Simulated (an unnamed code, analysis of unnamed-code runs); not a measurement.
# A defect in a sheet: Se_S in monolayer NbS2Br2, part 2 of 3

Question: what does Se_S cost in monolayer NbS2Br2, which spin state does it take, and where do its states lie against the vacuum level? Model: a cell of 40 host atoms with 1 S taken out and 1 Se put in, with vacuum above and below.

unnamed code; plane-wave PAW DFT, PBEsol and LDA; supercells relaxed in a periodic cell with vacuum, the primitive cell and the final single points with the Coulomb interaction cut along the normal.

So far. Step 4 (Band edges against the vacuum level): The band edges were searched for over the zone, on the density of this mesh. The valence top lies 5.55 eV and the conduction bottom 4.01 eV below the vacuum level: a gap of 1.54 eV.

**5. Relaxing the neutral defect**

Level of this step: plane-wave PAW DFT, PBEsol, fully periodic cell with vacuum; relaxation of a defect in a monolayer at fixed charge, a uniform background where charged (unnamed code).

Atoms start from random displacements, so no symmetry is imposed. The relaxation runs in a plain periodic cell, 18 Å high against 35 Å with the cut-off, with 14 Å between the perfect sheet and its image; that is cheaper, but a defect with a dipole feels the field of its images there. Several total moments are run in turn (0 without spin polarisation, the others held), because an open shell can settle in more than one spin state.

Contents of q0.relax/input.yaml:

```yaml
crystal:
  lattice:
    - [13.02631076, -0.01274449, 0.0]
    - [-6.43828694, 11.32400939, 0.0]
    - [0.0, 0.0, 18.0]
  atoms:
    - { symbol: Nb, position: [-0.00031126, 0.00067739, 0.50000016] }
    - { symbol: Nb, position: [0.12627945, 0.37409925, 0.49999984] }
    - { symbol: S, position: [0.20238504, 0.07679076, 0.54722349] }
    - { symbol: S, position: [0.07677768, 0.45118396, 0.61219721] }
    - { symbol: S, position: [0.42358315, 0.29798588, 0.45277651] }
    - { symbol: S, position: [0.04919051, 0.42359268, 0.38780279] }
    - { symbol: Br, position: [0.008475, 0.17882756, 0.58506168] }
    - { symbol: Br, position: [0.30442168, 0.38287863, 0.58506183] }
    - { symbol: Br, position: [0.11749319, 0.19594908, 0.41493832] }
    - { symbol: Br, position: [0.32154651, 0.49189801, 0.41493817] }
    - { symbol: Nb, position: [-0.00031126, 0.50067739, 0.50000016] }
    - { symbol: Nb, position: [0.12627945, 0.87409925, 0.49999984] }
    - { symbol: S, position: [0.20238504, 0.57679076, 0.54722349] }
    - { symbol: S, position: [0.07677768, 0.95118396, 0.61219721] }
    - { symbol: S, position: [0.42358315, 0.79798588, 0.45277651] }
    - { symbol: S, position: [0.04919051, 0.92359268, 0.38780279] }
    - { symbol: Br, position: [0.008475, 0.67882756, 0.58506168] }
    - { symbol: Br, position: [0.30442168, 0.88287863, 0.58506183] }
    - { symbol: Br, position: [0.11749319, 0.69594908, 0.41493832] }
    - { symbol: Br, position: [0.32154651, 0.99189801, 0.41493817] }
    - { symbol: Nb, position: [0.49968874, 0.00067739, 0.50000016] }
    - { symbol: Nb, position: [0.62627945, 0.37409925, 0.49999984] }
    - { symbol: S, position: [0.70238504, 0.07679076, 0.54722349] }
    - { symbol: S, position: [0.57677768, 0.45118396, 0.61219721] }
    - { symbol: S, position: [0.92358315, 0.29798588, 0.45277651] }
    - { symbol: Se, position: [0.54919051, 0.42359268, 0.38780279] }
    - { symbol: Br, position: [0.508475, 0.17882756, 0.58506168] }
    - { symbol: Br, position: [0.80442168, 0.38287863, 0.58506183] }
    - { symbol: Br, position: [0.61749319, 0.19594908, 0.41493832] }
    - { symbol: Br, position: [0.82154651, 0.49189801, 0.41493817] }
    - { symbol: Nb, position: [0.49968874, 0.50067739, 0.50000016] }
    - { symbol: Nb, position: [0.62627945, 0.87409925, 0.49999984] }
    - { symbol: S, position: [0.70238504, 0.57679076, 0.54722349] }
    - { symbol: S, position: [0.57677768, 0.95118396, 0.61219721] }
    - { symbol: S, position: [0.92358315, 0.79798588, 0.45277651] }
    - { symbol: S, position: [0.54919051, 0.92359268, 0.38780279] }
    - { symbol: Br, position: [0.508475, 0.67882756, 0.58506168] }
    - { symbol: Br, position: [0.80442168, 0.88287863, 0.58506183] }
    - { symbol: Br, position: [0.61749319, 0.69594908, 0.41493832] }
    - { symbol: Br, position: [0.82154651, 0.99189801, 0.41493817] }
basis:
  ecutwfc: 420
  xc_grid: 2
hamiltonian:
  xc: pbesol
kpoints:
  mp_grid: { grid: [1, 1, 1] }
scf:
  occupations: { method: fixed }
  max_iter: 80
output:
  forces: true
relax:
  f_tol: 0.02
  max_steps: 80
  random_displacement: { amplitude: 0.08, seed: 8663 }
```

Run with:

```console
$ dft run input.yaml --threads 4 --pin off --max-ram 10362MiB --backend cpu --events-out ev --progress --plain --runs-dir out
```

Numbers of over 12 decimals in the logs are rounded to 6 here.

The program printed:

```text
[...]
Crystal: 40 atoms, lattice volume = 2653.704 Å³
Basis set: ecut = 420 eV, 51789 PW (Γ), exchange–correlation on 180×180×250 points (8 copies of the dense FFT grid, shifted against one another)
Bands: 201, of which v1, the nominal top of the filled ones, is band 161 counted from 1 (160 counted from 0)
Symmetry: 1 space group operations
k-points: 1
[...]
SCF iter   1: F=—  HF=-98479.173956 eV  |F-HF|=—  |Δ(HF+E_count)|=         —  Δρ=3.53e-3  dr2=3.06e-1  ethr=1.77e-3  ⟨swp⟩=5.0  Hψ=747  notcnv=0  defer=34
[...]
SCF iter   9: F=-98479.158495 eV  HF=-98479.158495 eV  |F-HF|=6.65e-7  |Δ(HF+E_count)|=   1.08e-5  Δρ=1.14e-5  dr2=6.20e-6  ethr=3.11e-9  ⟨swp⟩=4.0  Hψ=641  notcnv=0
SCF 1 converged in 9 iterations: F = -98479.158495 eV  dr2 = 6.20e-6
[...]
relax step   1: F+E_penalty+E_count = -98479.15849453 eV  Δ(F+E_penalty+E_count) = +0.000e0 eV  max|allowed force component| = 2.796e0 eV/Å  Δτ_max = 0.0000 Å  (9 SCF iters, dr2 threshold 1.00e-5 eV, accepted)
[...]
relax step   2: F+E_penalty+E_count = -98480.52785188 eV  Δ(F+E_penalty+E_count) = -1.369e0 eV  max|allowed force component| = 1.156e0 eV/Å  Δτ_max = 0.1955 Å  (8 SCF iters, dr2 threshold 1.00e-4 eV, accepted)
relax step   3: F+E_penalty+E_count = -98480.89481686 eV  Δ(F+E_penalty+E_count) = -3.670e-1 eV  max|allowed force component| = 1.474e-1 eV/Å  Δτ_max = 0.1528 Å  (7 SCF iters, dr2 threshold 8.36e-5 eV, accepted)
relax step   4: F+E_penalty+E_count = -98480.90675491 eV  Δ(F+E_penalty+E_count) = -1.194e-2 eV  max|allowed force component| = 1.916e-2 eV/Å  Δτ_max = 0.0338 Å  (8 SCF iters, dr2 threshold 1.36e-6 eV, accepted)
[...]
relax step   5: F+E_penalty+E_count = -98480.90675496 eV  Δ(F+E_penalty+E_count) = -4.758e-8 eV  max|allowed force component| = 1.918e-2 eV/Å  Δτ_max = 0.0000 Å  (4 SCF iters, accepted)
SCF converged after 4 iterations
Free energy (F): -98480.906755 eV
[...]
Internal energy: -98480.906755 eV  (E = F + TS)
E sigma→0 (E₀):  -98480.906755 eV
Fermi energy:    -1.207327 eV
[...]
--- Forces (eV/Å), atoms counted from 1 ---
  atom   1  Nb    -0.00678252     0.00925821    -0.00268557
  atom   2  Nb     0.01918392     0.00264931    -0.01381414
  atom   3  S      0.00310180     0.00289825     0.01170230
  atom   4  S      0.00277128     0.00608107     0.01099046
  atom   5  S     -0.00287947    -0.00430027     0.00209721
  atom   6  S      0.00256484    -0.00361439    -0.00279538
  atom   7  Br    -0.00641219    -0.00235810     0.01039095
  atom   8  Br     0.00010888    -0.00405589     0.00646565
  atom   9  Br     0.00329252    -0.00089492    -0.00162487
  atom  10  Br    -0.00377721     0.00089060    -0.00312190
  atom  11  Nb    -0.00739279     0.00339852    -0.00187871
  atom  12  Nb     0.00405567    -0.00616420     0.00658114
  atom  13  S      0.00020798     0.00493944     0.00370505
  atom  14  S     -0.00134300     0.00199161     0.00623672
  atom  15  S     -0.00289842    -0.00638722    -0.00772505
  atom  16  S     -0.00220532     0.00072359    -0.01238614
  atom  17  Br    -0.00009929     0.00248056     0.00328205
  atom  18  Br    -0.00249630    -0.00449758     0.00898262
  atom  19  Br     0.00413257     0.00392035    -0.01049794
  atom  20  Br     0.00366212     0.00212923    -0.00436195
  atom  21  Nb    -0.00535567     0.00629967     0.00077420
  atom  22  Nb     0.00494499    -0.00242043    -0.01553424
  atom  23  S      0.00091153     0.00464415     0.00359923
  atom  24  S      0.00701571     0.00620049     0.00711539
[...]
atom  33  S      0.00088976    -0.00240194     0.00340286
  atom  34  S      0.00258718     0.00067498    -0.00046090
  atom  35  S     -0.00299793    -0.00448767    -0.00656637
  atom  36  S     -0.00309756    -0.00274213    -0.00154397
  atom  37  Br    -0.00529796    -0.00146263     0.00388342
  atom  38  Br     0.00401168    -0.00106348     0.00850407
  atom  39  Br     0.00147153    -0.00728212    -0.00193247
  atom  40  Br    -0.00061938    -0.00062949    -0.00668506
  max |Σ_I F_I| component: 1.45e-5 eV/Å
--- Relaxed structure (5 steps of the walk, 5 accepted, 0 SCFs on fresh bases) ---
  F+E_penalty+E_count = -98480.90675496 eV   max|allowed force component| = 1.918e-2 eV/Å
  atoms:
    - { symbol: Nb, position: [-0.000479, 0.000797, 0.500073] }
    - { symbol: Nb, position: [0.125317, 0.374090, 0.500603] }
    - { symbol: S, position: [0.201985, 0.076837, 0.547948] }
    - { symbol: S, position: [0.074073, 0.449325, 0.612736] }
    - { symbol: S, position: [0.420676, 0.295592, 0.453877] }
    - { symbol: S, position: [0.049350, 0.424407, 0.388543] }
    - { symbol: Br, position: [0.007523, 0.178478, 0.585012] }
    - { symbol: Br, position: [0.304072, 0.382696, 0.584650] }
    - { symbol: Br, position: [0.117190, 0.196365, 0.415463] }
    - { symbol: Br, position: [0.319929, 0.493403, 0.415523] }
    - { symbol: Nb, position: [-0.000762, 0.500756, 0.500514] }
    - { symbol: Nb, position: [0.126093, 0.874364, 0.500070] }
    - { symbol: S, position: [0.201172, 0.576120, 0.549164] }
    - { symbol: S, position: [0.075536, 0.950277, 0.612050] }
    - { symbol: S, position: [0.423497, 0.798119, 0.452447] }
    - { symbol: S, position: [0.050471, 0.925213, 0.387989] }
    - { symbol: Br, position: [0.007110, 0.679040, 0.584862] }
    - { symbol: Br, position: [0.303903, 0.882325, 0.584853] }
    - { symbol: Br, position: [0.118211, 0.695938, 0.415885] }
    - { symbol: Br, position: [0.321449, 0.992163, 0.415377] }
    - { symbol: Nb, position: [0.499448, 0.000480, 0.500333] }
    - { symbol: Nb, position: [0.625394, 0.373431, 0.498870] }
    - { symbol: S, position: [0.701570, 0.076261, 0.548771] }
    - { symbol: S, position: [0.575238, 0.450316, 0.610593] }
    - { symbol: S, position: [0.922957, 0.298253, 0.452775] }
    - { symbol: Se, position: [0.548024, 0.422914, 0.377807] }
    - { symbol: Br, position: [0.507791, 0.178884, 0.584600] }
    - { symbol: Br, position: [0.803196, 0.382653, 0.584546] }
    - { symbol: Br, position: [0.618574, 0.195096, 0.415359] }
    - { symbol: Br, position: [0.822275, 0.492532, 0.415004] }
    - { symbol: Nb, position: [0.498445, 0.500335, 0.498806] }
    - { symbol: Nb, position: [0.625964, 0.874262, 0.500214] }
    - { symbol: S, position: [0.701019, 0.576030, 0.545849] }
    - { symbol: S, position: [0.574853, 0.949386, 0.612493] }
    - { symbol: S, position: [0.923820, 0.798564, 0.451874] }
    - { symbol: S, position: [0.549723, 0.924533, 0.388243] }
    - { symbol: Br, position: [0.507752, 0.678300, 0.584386] }
    - { symbol: Br, position: [0.804070, 0.881919, 0.584633] }
    - { symbol: Br, position: [0.617459, 0.697152, 0.414754] }
    - { symbol: Br, position: [0.821323, 0.993128, 0.415660] }
```

The job ended after 53 s (4 threads of Arm Neoverse V1, shared host; peak memory 2.1 GiB; 3.4 min of CPU time).

In the next tables energies count from the displaced start, and moves from the positions in the input.

The steps of the relaxation:

```tsv
step	energy less that of the first step (eV)	largest force component (eV/Å)
1	0.0000	2.7955
2	-1.3694	1.1564
3	-1.7363	0.1474
4	-1.7483	0.0192
5	-1.7483	0.0192
```

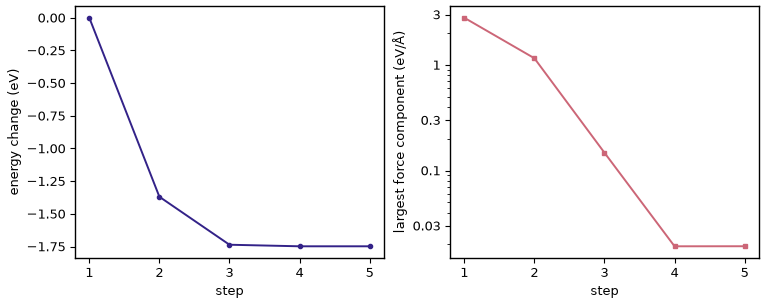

Energy and largest force along the relaxation.

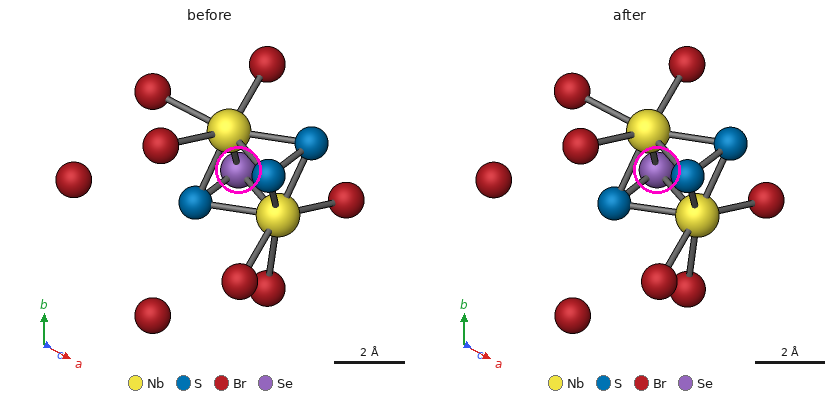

Before and after: the atoms that start within 5 Å of the centre. Se26, which moves most, is ringed if it is among them. Bonds to atoms that aren't drawn are left out.

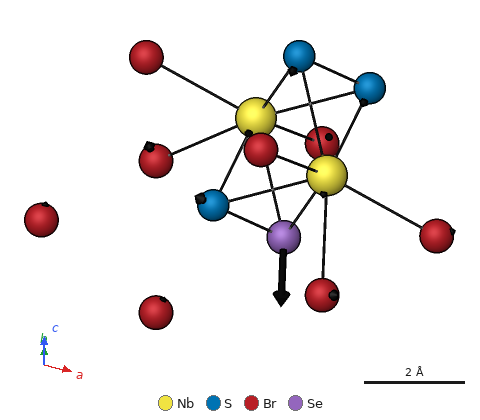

Displacements in the relaxation from the typed sites near the centre, exaggerated, the mean shift taken out; the longest in the cell stands for 0.18 Å. Bonds to atoms that aren't drawn are left out.

The atoms that moved most (Å, from the sites as typed, ahead of the random displacement, the mean shift of all atoms taken out):

```tsv
atom	dx	dy	dz	length
Se26	-0.004	-0.006	-0.177	0.177
S13	-0.004	-0.006	0.038	0.039
S5	-0.015	-0.026	0.023	0.038
Br10	-0.024	0.018	0.014	0.033
S23	0.000	-0.005	0.031	0.031
Br29	0.027	-0.008	0.011	0.030
S4	-0.016	-0.020	0.013	0.028
S24	-0.007	-0.008	-0.026	0.028
```

Final coordinates:

```xyz
40
Lattice="13.0263 -0.0127 0.0000 -6.4383 11.3240 0.0000 0.0000 0.0000 18.0000" Properties=species:S:1:pos:R:3
Nb   -0.0114    0.0090    9.0013
Nb   -0.7761    4.2346    9.0109
S     2.1364    0.8675    9.8631
S    -1.9280    5.0872   11.0292
S     3.5767    3.3419    8.1698
S    -2.0896    4.8054    6.9938
Br   -1.0511    2.0210   10.5302
Br    1.4970    4.3298   10.5237
Br    0.2623    2.2221    7.4783
Br    0.9908    5.5832    7.4794
Nb   -3.2339    5.6706    9.0093
Nb   -3.9869    9.8997    9.0013
S    -1.0887    6.5214    9.8850
S    -5.1342   10.7600   11.0169
S     0.3781    9.0325    8.1440
S    -5.2993   10.4765    6.9838
Br   -4.2792    7.6894   10.5275
Br   -1.7219    9.9876   10.5274
Br   -2.9408    7.8793    7.4859
Br   -2.2005   11.2312    7.4768
Nb    6.5029   -0.0009    9.0060
Nb    5.7423    4.2208    8.9797
S     8.6479    0.8546    9.8779
S     4.5940    5.0921   10.9907
S    10.1025    3.3657    8.1500
Se    4.4159    4.7821    6.8005
Br    5.4629    2.0192   10.5228
Br    7.9991    4.3229   10.5218
Br    6.8016    2.2014    7.4765
Br    7.5401    5.5670    7.4701
Nb    3.2716    5.6594    8.9785
Nb    2.5252    9.8922    9.0038
S     5.4230    6.5140    9.8253
S     1.3758   10.7435   11.0249
S     6.8926    9.0312    8.1337
S     1.2085   10.4624    6.9884
Br    2.2470    7.6746   10.5189
Br    4.7960    9.9766   10.5234
Br    3.5547    7.8867    7.4656
Br    4.3048   11.2357    7.4819
```

Neighbours of the ideal centre at the end:

```tsv
atom	distance (Å)
Se26	0.180
S5	2.057
Nb22	2.460
Nb31	2.466
Br30	3.246
Br39	3.254
S33	3.473
Br29	3.548
Br10	3.561
```

All neutral relaxations:

```tsv
moment (μB)	filling	outcome	structures computed	largest displacement from the input (Å)	added thickness (Å)	time
0	fixed	converged	5	0.18	0.19	53 s
2	smeared	converged	21	0.26	0.16	9.8 min
```

With the common shift of the atoms taken out, the largest displacement is 0.18 Å, and the sheet with its defect is 0.19 Å thicker than the perfect one.

(Continued in part 3 of 3.)

[Logs are printed without paths, hosts, clocks, repeated set-up lines and the standing remarks that a program may print on its own settings, such as how far it seeks lower states.]

[Hosts, paths, dates, database ids (printed as entryN), source tags and the programs' standing remarks are cut or masked in the printed files.]

[Maps of the electrostatic potential energy from the unnamed code leave out the sawtooth potential of an applied field or a dipole correction, so their vacuum need not be flat.]
